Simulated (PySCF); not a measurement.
**C2H6AlBr: geometry relaxation**

C2H6AlBr, SMILES [CH3][Al]([CH3])[Br], computed with PBE0-D3(BJ)/def2-SVPD geometry optimisation, gas phase (PySCF 2.14.0).

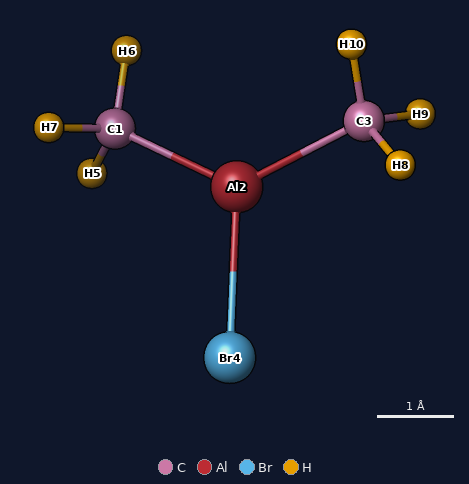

*The input geometry (ball-and-stick view, seen at a tilt; atoms are numbered from 1 in the order of the input). Sticks mark near contacts.*

Bond lengths as drawn: Al–Br 2.28 Å, Al–C 1.99 Å and C–H 1.09 to 1.10 Å.

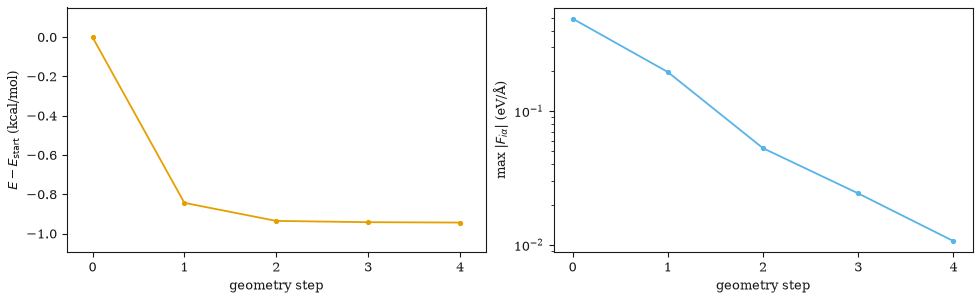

*Progress of the relaxation, step by step (steps are counted from 0).*

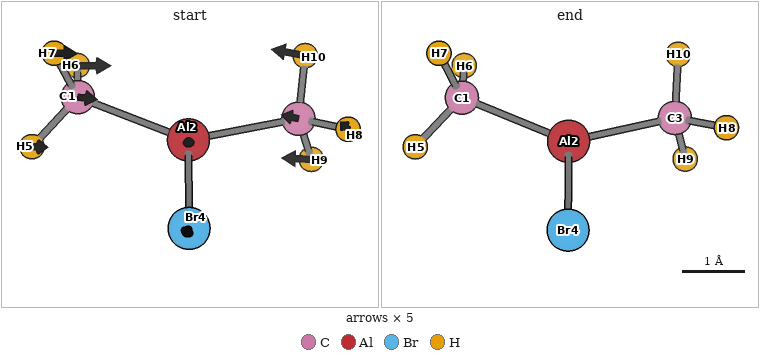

*Before (left) and after (right) the relaxation, at one scale (ball-and-stick view, seen at a tilt). The black arrows give the displacements, magnified 5 times.*

The largest moves after the best rigid fit, 0.11 Å, are those of H6 and H10. Largest moves by element: H 0.11 Å, C 0.07 Å, Br 0.05 Å, Al 0.04 Å. Among the contacts that change: Al2–C3 1.985 → 1.946 Å, Al2–Br4 2.277 → 2.286 Å, C1–H6 1.094 → 1.101 Å, C1–H5 1.097 → 1.101 Å. Among the angles that change: C1–Al2–C3 130.7° → 126.9°, C3–Al2–Br4 114.7° → 116.9°. The energy falls by 0.94 kcal/mol in 4 geometry steps. Largest force component: 0.49 eV/Å at the start, 0.011 eV/Å at the end. (Atoms are counted from 1 in the order of the input.)

These pictures come from the run below.

The input
```
{"job": {"xc": "PBE0", "basis": "def2-SVPD", "d3": "d3bj", "grid": 2, "kind": "geom"}, "charge": 0, "multiplicity": 1}
C     -0.963481     0.866562    -1.288475
Al    -0.394187    -0.116392     0.339846
C      1.401613    -0.734647     0.918284
Br    -2.084353    -0.627741     1.777810
H     -1.842990     0.404582    -1.754013
H     -0.181899     0.915294    -2.051932
H     -1.253273     1.900792    -1.066690
H      1.454268    -0.850583     2.008304
H      1.663027    -1.709776     0.491980
H      2.201274    -0.048090     0.624885
```

The first line tells a small driver script what to run in PySCF; the rest is the geometry in Å.

Run as:
```bash
OMP_NUM_THREADS=1 python <driver script> task.json out
```

Output
```
step   0  E = -2895.54931092  max force = 0.009559
step   1  E = -2895.55065460  max force = 0.003815
step   2  E = -2895.55080089  max force = 0.001028
step   3  E = -2895.55081135  max force = 0.000473
step   4  E = -2895.55081433  max force = 0.000208
optimisation converged
```

Trajectory as extended XYZ (Å, eV, eV/Å), 5 frames, from step=0 to step=4
```
10
Properties=species:S:1:pos:R:3:forces:R:3 step=0 energy=-78791.91004
C    -0.9635    0.8666   -1.2885    0.2288  -0.3125   0.3969
Al   -0.3942   -0.1164    0.3398    0.2642   0.0764  -0.2466
C     1.4016   -0.7347    0.9183   -0.4915   0.2459  -0.0994
Br   -2.0844   -0.6277    1.7778   -0.0917  -0.0215   0.0668
H    -1.8430    0.4046   -1.7540   -0.1281  -0.1472   0.0307
H    -0.1819    0.9153   -2.0519    0.2334  -0.0070  -0.1517
H    -1.2533    1.9008   -1.0667   -0.0263   0.1614   0.1658
H     1.4543   -0.8506    2.0083   -0.1022   0.0103   0.1142
H     1.6630   -1.7098    0.4920   -0.0434  -0.2087  -0.1528
H     2.2013   -0.0481    0.6249    0.1568   0.2029  -0.1240
10
Properties=species:S:1:pos:R:3:forces:R:3 step=1 energy=-78791.94660
C    -0.9075    0.8311   -1.2477   -0.0674  -0.0426   0.0376
Al   -0.4483   -0.1326    0.3871    0.1962   0.0566  -0.1741
C     1.3559   -0.6977    0.8749   -0.0693   0.0040   0.1125
Br   -2.1490   -0.6396    1.8180   -0.0153  -0.0027   0.0084
H    -1.7809    0.3813   -1.7454   -0.0261  -0.0029   0.0073
H    -0.0832    0.8569   -1.9762    0.0493  -0.0216   0.0276
H    -1.1830    1.8760   -1.0304   -0.0103   0.0095   0.0322
H     1.4636   -0.8234    1.9625    0.0039  -0.0191   0.0195
H     1.6081   -1.6686    0.4171   -0.0339  -0.0151  -0.0282
H     2.1243    0.0165    0.5401   -0.0271   0.0340  -0.0428
10
Properties=species:S:1:pos:R:3:forces:R:3 step=2 energy=-78791.95058
C    -0.9151    0.8336   -1.2526   -0.0119  -0.0048  -0.0348
Al   -0.4255   -0.1256    0.3677    0.0335   0.0085  -0.0285
C     1.3597   -0.7016    0.8851    0.0177   0.0076   0.0529
Br   -2.1290   -0.6320    1.7973   -0.0377  -0.0096   0.0265
H    -1.7926    0.3788   -1.7397    0.0089  -0.0012   0.0153
H    -0.0950    0.8653   -1.9865    0.0042   0.0061  -0.0004
H    -1.1953    1.8756   -1.0248    0.0054  -0.0065   0.0165
H     1.4551   -0.8282    1.9743   -0.0089   0.0005  -0.0188
H     1.6047   -1.6749    0.4274   -0.0124   0.0012  -0.0153
H     2.1328    0.0089    0.5518    0.0011  -0.0018  -0.0134
10
Properties=species:S:1:pos:R:3:forces:R:3 step=3 energy=-78791.95087
C    -0.9139    0.8333   -1.2539    0.0048  -0.0032  -0.0243
Al   -0.4235   -0.1247    0.3662   -0.0015  -0.0019   0.0037
C     1.3600   -0.7011    0.8869    0.0148   0.0098   0.0186
Br   -2.1315   -0.6313    1.7956   -0.0080  -0.0011   0.0019
H    -1.7914    0.3772   -1.7389    0.0018  -0.0009   0.0044
H    -0.0940    0.8678   -1.9881   -0.0045   0.0054   0.0011
H    -1.1951    1.8740   -1.0219    0.0014  -0.0011   0.0088
H     1.4543   -0.8283    1.9756   -0.0013  -0.0013  -0.0043
H     1.6012   -1.6745    0.4271   -0.0070  -0.0004  -0.0069
H     2.1341    0.0077    0.5515   -0.0005  -0.0053  -0.0031
10
Properties=species:S:1:pos:R:3:forces:R:3 step=4 energy=-78791.95095
C    -0.9126    0.8332   -1.2556    0.0086  -0.0045  -0.0040
Al   -0.4224   -0.1239    0.3656   -0.0090  -0.0036   0.0107
C     1.3604   -0.7008    0.8893    0.0014   0.0077  -0.0024
Br   -2.1344   -0.6303    1.7926    0.0053   0.0023  -0.0080
H    -1.7899    0.3761   -1.7395   -0.0010   0.0003  -0.0013
H    -0.0933    0.8711   -1.9899   -0.0035   0.0033  -0.0005
H    -1.1954    1.8726   -1.0197   -0.0016   0.0009   0.0023
H     1.4544   -0.8290    1.9775    0.0022  -0.0017   0.0014
H     1.5974   -1.6745    0.4275   -0.0027  -0.0016  -0.0002
H     2.1358    0.0056    0.5521    0.0003  -0.0030   0.0020
```

Summary

```csv
quantity,value
outcome,converged
total energy,−2895.550814 hartree
dipole moment,2.28 D
point group,C1
hardware,"1 CPU thread, shared host"
wall time,87 s
peak memory,0.61 GiB
```

Hardware used: one thread of Arm Neoverse N1. The machine was shared with other jobs.
